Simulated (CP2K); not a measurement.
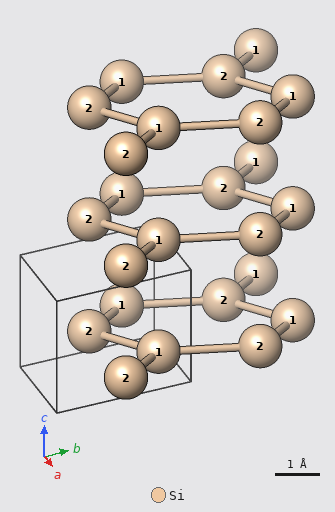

This is the input geometry for a relaxation of a crystal of Si (a generated structure, set up in P6/mmm). The picture is a ball-and-stick view of the cell of the calculation, repeated 2 × 2 × 3 with one cell outlined, seen slightly off an axis.

The run lets cell and atoms move.

The calculation used CP2K 2026.2, Kohn-Sham DFT of a periodic cell, PBE, GTH-PBE with UZH-TZVP basis.

Input file:
```
&GLOBAL
  PROJECT si_vcrelax
  RUN_TYPE CELL_OPT
  PRINT_LEVEL LOW
&END GLOBAL
&FORCE_EVAL
  METHOD QS
  STRESS_TENSOR ANALYTICAL
  &DFT
    BASIS_SET_FILE_NAME BASIS_MOLOPT_UZH
    POTENTIAL_FILE_NAME POTENTIAL_UZH
    &MGRID
      CUTOFF 450
      REL_CUTOFF 60
      NGRIDS 5
    &END MGRID
    &QS
      METHOD GPW
      EPS_DEFAULT 1.0E-9
      EXTRAPOLATION USE_PREV_P
    &END QS
    &KPOINTS
      SCHEME MONKHORST-PACK 6 6 8
      GAMMA_CENTERED T
    &END KPOINTS
    &SCF
      SCF_GUESS ATOMIC
      EPS_SCF 1.0E-6
      MAX_SCF 100
      ADDED_MOS 10
      CHOLESKY OFF
      EPS_EIGVAL 1.0E-7
      &DIAGONALIZATION ON
        ALGORITHM STANDARD
      &END DIAGONALIZATION
      &MIXING ON
        METHOD BROYDEN_MIXING
        ALPHA 0.4
        BETA 1.5
        NBUFFER 8
      &END MIXING
      &SMEAR ON
        METHOD FERMI_DIRAC
        ELECTRONIC_TEMPERATURE [K] 116.045
      &END SMEAR
    &END SCF
    &XC
      &XC_FUNCTIONAL PBE
      &END XC_FUNCTIONAL
    &END XC
    &PRINT
      &KPOINTS ON
      &END KPOINTS
      &MULLIKEN ON
        &EACH
          CELL_OPT 0
        &END EACH
        ADD_LAST NUMERIC
      &END MULLIKEN
      &MO ON
        ENERGIES T
        OCCUPATION_NUMBERS T
        &EACH
          QS_SCF 0
          CELL_OPT 0
        &END EACH
        ADD_LAST NUMERIC
      &END MO
      &LOWDIN ON
        &EACH
          CELL_OPT 0
        &END EACH
        ADD_LAST NUMERIC
      &END LOWDIN
      &HIRSHFELD ON
        SHAPE_FUNCTION DENSITY
        &EACH
          CELL_OPT 0
        &END EACH
        ADD_LAST NUMERIC
      &END HIRSHFELD
    &END PRINT
  &END DFT
  &SUBSYS
    &CELL
      ABC 4.1209500000 4.1209497623 2.6547900000
      ALPHA_BETA_GAMMA 90.0000000000 90.0000000000 119.9999216360
      PERIODIC XYZ
    &END CELL
    &COORD
      SCALED
      Si  0.3333300000 0.6666700000 0.5000000000
      Si  0.6666700000 0.3333300000 0.5000000000
    &END COORD
    &KIND Si
      BASIS_SET TZVP-MOLOPT-PBE-GTH-q4
      POTENTIAL GTH-PBE-q4
    &END KIND
    &PRINT
      &ATOMIC_COORDINATES ON
      &END ATOMIC_COORDINATES
      &CELL ON
      &END CELL
      &SYMMETRY ON
      &END SYMMETRY
    &END PRINT
  &END SUBSYS
  &PRINT
    &FORCES ON
    &END FORCES
    &STRESS_TENSOR ON
    &END STRESS_TENSOR
  &END PRINT
&END FORCE_EVAL
&MOTION
  &CELL_OPT
    OPTIMIZER BFGS
    MAX_ITER 40
    MAX_FORCE [eV*angstrom^-1] 0.03
    RMS_FORCE [eV*angstrom^-1] 0.03
    MAX_DR 1.0E-2
    RMS_DR 1.0E-2
    EXTERNAL_PRESSURE [bar] 10000.0
    PRESSURE_TOLERANCE [bar] 200
    KEEP_SPACE_GROUP T
  &END CELL_OPT
  &PRINT
    &TRAJECTORY ON
    &END TRAJECTORY
    &CELL ON
    &END CELL
    &FORCES ON
    &END FORCES
    &STRESS ON
    &END STRESS
    &RESTART OFF
    &END RESTART
    &RESTART_HISTORY OFF
    &END RESTART_HISTORY
  &END PRINT
&END MOTION
```

Launched with:
```bash
OMP_NUM_THREADS=1 cp2k.psmp -i si_vcrelax.inp -o si_vcrelax.out
```

**Predict the outcome.**

The largest moves relative to the cell, 0.005 Å, are those of Si1 and Si2. Si1 goes along [1 −1 0]. Cell: a = b 4.121 → 4.073 Å (−1.2 %), c 2.655 → 2.694 Å (+1.5 %), γ 120.0° → 120.4°. Volume −1.2 %. Among the contacts that change: Si1–Si2 2.379 → 2.348 Å. Within 0.06 Å the space group is P6/mmm at the start and P6/mmm at the end; at a tighter tolerance small leftover displacements or strains of the cell lower it. The energy falls by 3.7 meV per cell of the calculation in 9 geometry steps. With the target pressure of 1 GPa, the enthalpy E + pV changes by −6.8 meV per cell of the calculation. Largest force component: 0.00051 eV/Å at the start, 0.012 eV/Å at the end.

The end point in the same view:

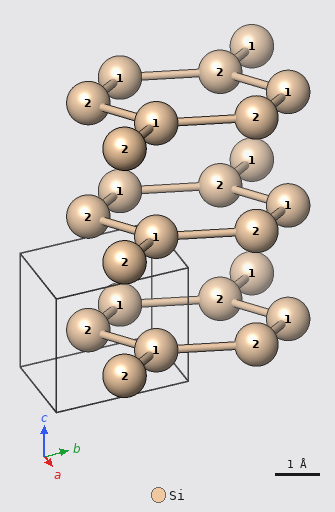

The PBE cell relaxation behind this (2 atoms in its input) needed 2.9 min of wall time on one thread of Arm Neoverse V1. The host was shared with other jobs.
